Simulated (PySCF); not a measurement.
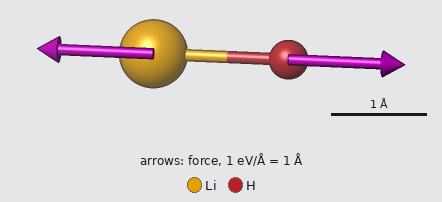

Starting geometry of LiH with the computed forces as purple arrows. The picture is a ball-and-stick view, seen at a tilt.

The start comes from GFN2-xTB. Its atoms were then displaced at random by about 0.03 Å.

Theory: PBE0-D3(BJ)/def2-SVP geometry optimisation, gas phase (PySCF). 

### Is this structure relaxed? If not, where do the atoms go?

It isn't relaxed: the largest force vector, on Li atoms, is 1.26 eV/Å. The atoms end up moving mostly along the starting forces (cosine between the two patterns 1.00). After 3 geometry steps the energy has fallen by 1.93 kcal/mol. The largest moves after the best rigid fit, 0.073 Å, are those of Li and H atoms. By element the largest moves are Li 0.073 Å, H 0.073 Å. Near-neighbour distances that change, for instance: H–Li 1.452 → 1.597 Å. Cost: 0.62 s on 1 thread of Arm Neoverse V1, on a shared host.
